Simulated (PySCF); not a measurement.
# C3H7As (SMILES C=CC[AsH2]): levels of theory compared

Aim: a comparison of 6 runs (HF/STO-3G, HF/3-21G, B3LYP/6-31G*, PBE/def2-SVP, B2PLYP/aug-cc-pVDZ, B2PLYP/pcseg-2) of C3H7As. The job is set up through a Python script.

The calculation is run with PySCF 2.14.0.

## Step 1: The structure to begin with

The species is C3H7As (11 atoms), meant as a singlet with charge 0. As SMILES, `C=CC[AsH2]`. The shape comes from GFN2-xTB, which is rough for such elements, and wasn't checked as a minimum. This is one conformer, not always the lowest.

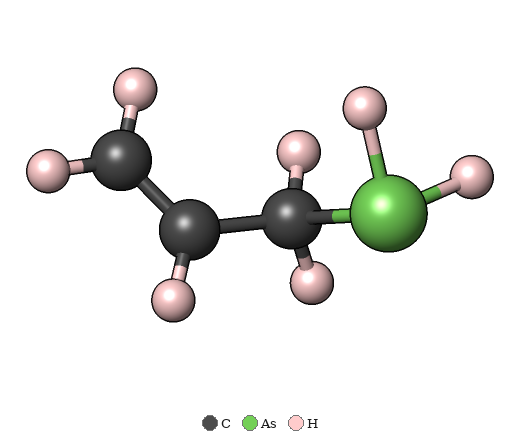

The structure, seen from a chosen angle (carbon dark grey, arsenic green, hydrogen pink).

## Step 2: Energy and forces at HF/STO-3G (run 1)

Input file start.xyz:

```xyz
11

C     -0.541470     1.693620     0.499980
C      0.240640     0.655350     0.738770
C     -0.066850    -0.740640     0.335960
As     1.165420    -1.325900    -1.134460
H     -1.493240     1.582490     0.006460
H     -0.272240     2.692670     0.796600
H      1.192650     0.797780     1.239400
H     -1.103370    -0.834910     0.007740
H      0.102020    -1.421760     1.176520
H      0.436370    -0.558930    -2.199400
H      0.340060    -2.539770    -1.467560
```

Input file input.py:

```python
from pyscf import gto

mol = gto.M(
    atom='start.xyz',
    spin=0,
    verbose=3,
    max_memory=1860,
    basis='sto-3g',
    charge=0,
)

mf = mol.RHF()
mf.conv_tol = 1e-10
mf.kernel()
if not mf.converged:
    mf = mf.newton().run(mf.mo_coeff, mf.mo_occ)

e_tot = mf.e_tot
print('E = %.10f Eh' % e_tot)
grad = mf.nuc_grad_method().kernel()
mf.analyze()
```

On the command line:

```console
$ OMP_NUM_THREADS=1 python input.py
```

Standard output:

```text
converged SCF energy = -2325.52982550054
E = -2325.5298255005 Eh
--------------- RHF gradients ---------------
         x                y                z
0 C    -0.0132749018     0.0175246417    -0.0057119108
1 C     0.0100893126    -0.0378691973    -0.0038430639
2 C    -0.0109361020     0.0324519133     0.0184200518
3 As     0.0451946459     0.0056169211     0.0112653128
4 H     0.0024980140    -0.0003094990     0.0016812923
5 H    -0.0010816844    -0.0036253483    -0.0007475670
6 H     0.0003143365    -0.0011534450    -0.0001844174
7 H    -0.0053394025    -0.0000765464    -0.0031555797
8 H     0.0038110158    -0.0045335275     0.0048994154
9 H    -0.0145284556     0.0056979666    -0.0149361020
10 H    -0.0167467787    -0.0137238791    -0.0076874315
----------------------------------------------
**** MO energy ****
MO #1   energy= -427.585770843571  occ= 2
MO #2   energy= -54.4589788092545  occ= 2
MO #3   energy= -49.3570415091598  occ= 2
MO #4   energy= -49.3569898107772  occ= 2
MO #5   energy= -49.3558523089575  occ= 2
MO #6   energy= -11.0291798371337  occ= 2
MO #7   energy= -11.0272752901098  occ= 2
MO #8   energy= -11.0051686915438  occ= 2
MO #9   energy= -7.3215345082625   occ= 2
MO #10  energy= -5.25960979290475  occ= 2
MO #11  energy= -5.25954242022437  occ= 2
MO #12  energy= -5.25320412906001  occ= 2
MO #13  energy= -1.13873742690385  occ= 2
MO #14  energy= -1.13868148103456  occ= 2
MO #15  energy= -1.13252063602571  occ= 2
MO #16  energy= -1.13210534515859  occ= 2
MO #17  energy= -1.12902993004419  occ= 2
MO #18  energy= -1.01981098695248  occ= 2
MO #19  energy= -0.890108299913554 occ= 2
MO #20  energy= -0.734941470443294 occ= 2
MO #21  energy= -0.698317147926458 occ= 2
MO #22  energy= -0.602135598700553 occ= 2
MO #23  energy= -0.547096765578914 occ= 2
MO #24  energy= -0.501715752181011 occ= 2
MO #25  energy= -0.458256242900573 occ= 2
MO #26  energy= -0.425956445125178 occ= 2
MO #27  energy= -0.417659157690281 occ= 2
MO #28  energy= -0.305759550137205 occ= 2
MO #29  energy= -0.27415124871771  occ= 2
MO #30  energy= 0.309756534157816  occ= 0
MO #31  energy= 0.398427122044891  occ= 0
MO #32  energy= 0.419647585040049  occ= 0
MO #33  energy= 0.57756620249825   occ= 0
MO #34  energy= 0.625167229795279  occ= 0
MO #35  energy= 0.688561191252708  occ= 0
MO #36  energy= 0.709863159386777  occ= 0
MO #37  energy= 0.734770703289928  occ= 0
MO #38  energy= 0.748667079060612  occ= 0
MO #39  energy= 0.954795003333525  occ= 0
MO #40  energy= 1.04251531179052   occ= 0
 ** Mulliken atomic charges  **
charge of    0C =     -0.10453
charge of    1C =     -0.02110
charge of    2C =     -0.15920
charge of    3As =      0.32610
charge of    4H =      0.03229
charge of    5H =      0.03518
charge of    6H =      0.03173
charge of    7H =      0.03221
charge of    8H =      0.03444
charge of    9H =     -0.10299
charge of   10H =     -0.10414
Dipole moment(X, Y, Z, Debye): -0.63143, -0.30597, -0.06439
```

Run time: 2.7 s. Hardware: 1 thread of Arm Neoverse V1, shared host; peak memory 0.12 GiB.

## Step 3: Energy and forces at HF/3-21G (run 2)

Input file calc.py:

```python
# C=CC[AsH2]
import pyscf.grad
from pyscf import gto

mol = gto.M(
    atom='''
C     -1.023230     3.200478     0.944825
C      0.454744     1.238432     1.396073
C     -0.126328    -1.399607     0.634872
As     2.202325    -2.505588    -2.143819
H     -2.821815     2.990473     0.012208
H     -0.514459     5.088409     1.505356
H      2.253782     1.507586     2.342127
H     -2.085067    -1.577751     0.014626
H      0.192790    -2.686737     2.223301
H      0.824620    -1.056225    -4.156264
H      0.642620    -4.799470    -2.773286
''',
    max_memory=1860,
    charge=0,
    spin=0,
    basis='3-21g',
    verbose=4,
    unit='bohr',
)

hf = mol.RHF()
hf.conv_tol = 1e-10
hf.kernel()
if not hf.converged:
    hf = hf.newton().run(hf.mo_coeff, hf.mo_occ)

e_final = hf.e_tot
print(f'total energy: {e_final:.8f} hartree')
grad = hf.Gradients().kernel()
dip = hf.dip_moment()
pop, q = hf.mulliken_pop()
```

On the command line:

```console
$ OMP_NUM_THREADS=1 python calc.py
```

Standard output:

```text
PySCF version 2.14.0

[... 67 lines left out ...]
converged SCF energy = -2340.41305526537
total energy: -2340.41305527 hartree
[... 11 lines left out ...]
Dipole moment(X, Y, Z, Debye): -0.61646, -0.01105,  0.28761
[... 75 lines left out ...]
charge of   10H =     -0.10849
```

Wall time 2.9 s (1 thread of Arm Neoverse V1, shared host); peak memory 0.13 GiB.

Runs 3 to 4 aren't shown in full; the table further down has their settings and results.

## Step 4: A single-point energy at B2PLYP/aug-cc-pVDZ (run 5)

Input file run.py:

```python
from pyscf import gto, dft, mp

system = gto.M(
    atom='''
C     -1.023230     3.200478     0.944825
C      0.454744     1.238432     1.396073
C     -0.126328    -1.399607     0.634872
As     2.202325    -2.505588    -2.143819
H     -2.821815     2.990473     0.012208
H     -0.514459     5.088409     1.505356
H      2.253782     1.507586     2.342127
H     -2.085067    -1.577751     0.014626
H      0.192790    -2.686737     2.223301
H      0.824620    -1.056225    -4.156264
H      0.642620    -4.799470    -2.773286
''',
    unit='bohr',
    basis='aug-cc-pvdz',
    charge=0,
    max_memory=1860,
    verbose=3,
)

mf = dft.RKS(system)
mf.xc = '0.53*HF + 0.47*B88, 0.73*LYP'
mf.grids.level = 5
mf.conv_tol = 1e-10
mf.kernel()
if not mf.converged:
    mf = mf.newton().run(mf.mo_coeff, mf.mo_occ)

pt = mp.MP2(mf, frozen=12).run()
e_final = mf.e_tot + 0.27 * pt.e_corr
print('PT2 part  %.8f' % (0.27 * pt.e_corr))
print('E(%s) = %.9f' % ('B2PLYP', e_final))
mf.analyze()
```

On the command line:

```console
$ OMP_NUM_THREADS=1 python run.py
```

Standard output:

```text
converged SCF energy = -2353.60744399223
[... 12 lines left out ...]
MO #8   energy= -10.6188484618886  occ= 2
[... 19 lines left out ...]
MO #28  energy= -0.31863839537958  occ= 2
[... 19 lines left out ...]
MO #48  energy= 0.13881269964673   occ= 0
[... 19 lines left out ...]
MO #68  energy= 0.369099830965864  occ= 0
[... 19 lines left out ...]
MO #88  energy= 0.576455310749097  occ= 0
[... 19 lines left out ...]
MO #108 energy= 0.854031432584936  occ= 0
[... 19 lines left out ...]
MO #128 energy= 1.5081187373892    occ= 0
[... 19 lines left out ...]
MO #148 energy= 2.02775127397571   occ= 0
[... 19 lines left out ...]
MO #168 energy= 3.37183840851202   occ= 0
[... 12 lines left out ...]
Dipole moment(X, Y, Z, Debye): -0.63411, -0.09226,  0.39395
```

Wall time 80 s (1 thread of Arm Neoverse V1, shared host); peak memory 1.4 GiB.

## Step 5: The energy at B2PLYP/pcseg-2 (run 6)

Edit start.xyz of step 2 so:

```diff
@@ -1,3 +1,3 @@
 11
-
+C3H7As
 C     -0.541470     1.693620     0.499980
```

Input file run.py:

```python
from pyscf import gto, dft, mp

mol = gto.M(
    atom='start.xyz',
    verbose=3,
    basis='pcseg-2',
    max_memory=1860,
    spin=0,
)

myscf = dft.RKS(mol, xc='0.53*HF + 0.47*B88, 0.73*LYP')
myscf.conv_tol = 1e-10
myscf.grids.level = 5
myscf.kernel()
if not myscf.converged:
    myscf = myscf.newton().run(myscf.mo_coeff, myscf.mo_occ)

pt = mp.MP2(myscf, frozen=12).run()
e_tot = myscf.e_tot + 0.27 * pt.e_corr
print('PT2 part  %.8f' % (0.27 * pt.e_corr))
print('E(%s) = %.9f' % ('B2PLYP', e_tot))
dip = myscf.dip_moment()
pop, q = myscf.mulliken_pop()
```

On the command line:

```console
$ OMP_NUM_THREADS=1 python run.py
```

Standard output:

```text
converged SCF energy = -2353.70254789756
[... 4 lines left out ...]
Dipole moment(X, Y, Z, Debye): -0.61963, -0.09456,  0.38673
[... 243 lines left out ...]
charge of   10H =     -0.04186
```

Wall time 6.8 min (1 thread of Arm Neoverse V1, shared host); peak memory 1.8 GiB.

## Step 6: The series

| run | level | integration grid | task | energy (Eh) | dipole moment (D) | HOMO energy (eV) | LUMO energy (eV) | wall time |
| --- | --- | --- | --- | --- | --- | --- | --- | --- |
| 1 | HF/STO-3G | – | gradient | -2325.529826 | 0.70 | -7.46 | 8.43 | 2.7 s |
| 2 | HF/3-21G | – | gradient | -2340.413055 | 0.68 | -9.29 | 4.14 | 2.9 s |
| 3 | B3LYP/6-31G* (spherical functions) | 5 | gradient | -2354.116461 | 0.93 | -6.62 | 0.18 | 48 s |
| 4 | PBE/def2-SVP | 5 | gradient | -2353.497488 | 0.71 | -5.94 | -0.81 | 52 s |
| 5 | B2PLYP/aug-cc-pVDZ | 5 | energy | -2353.798957 | 0.75 | -7.90 | 0.26 | 80 s |
| 6 | B2PLYP/pcseg-2 | 5 | energy | -2353.938029 | 0.74 | -7.92 | 1.01 | 6.8 min |

## Step 7: What came out

```
                                  quantity           value
                       run 6: total energy  -2353.93803 Eh
           run 6: dipole moment (SCF part)          0.74 D
  run 6: HOMO energy (SCF part's orbitals)        -7.92 eV
  run 6: LUMO energy (SCF part's orbitals)         1.01 eV
run 6: HOMO–LUMO gap (SCF part's orbitals)         8.93 eV
```

What this shows: The dipole moment (its size) runs from 0.68 D (HF/3-21G) to 0.93 D (B3LYP/6-31G*). The two ends differ in method and basis. The HOMO–LUMO gap runs from 5.13 eV (PBE/def2-SVP) to 15.89 eV (HF/STO-3G). Totals of different functionals can't be ranked against each other. In run 1 the basis is minimal, so the values are rough. All runs together took 9.8 min, the longest 6.8 min.
